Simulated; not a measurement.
# A look at 67P₂O₅–33MgO (mol %) glass

A 67P₂O₅–33MgO (mol %) glass at 2.58 g/cm³. 80 atoms were held at 4000 K as a melt, then quenched to 300 K at 25 K/ps, with the pair potential of Pedone and co-workers (2006). After that the atoms were relaxed with PBE in the fixed cell. The frame is the periodic cell; solids at its faces reach over the edge.

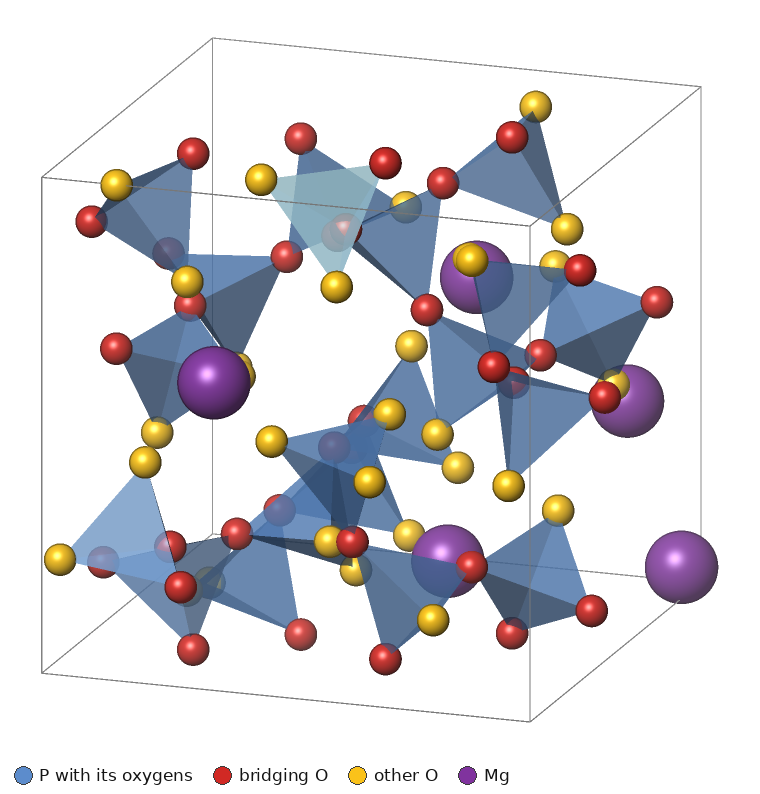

Each solid has a P atom inside and that atom's oxygens at its corners. 25 of the 55 oxygens (red) bridge: they belong to two or more such atoms. The other 30 (yellow) don't. Neighbouring polyhedra share one corner each, never an edge. From a yellow oxygen the nearest Mg is 2.7 Å away on average, from a red one 3.7 Å: Mg sits where the network is cut.

Values given without a source come from calculations.

Run time: 13 min on 4 threads of Arm Neoverse N1, shared host (relaxation of atoms, PBE, MgP4O11, 80 atoms, k-mesh 1×1×1, cutoff 420 eV).
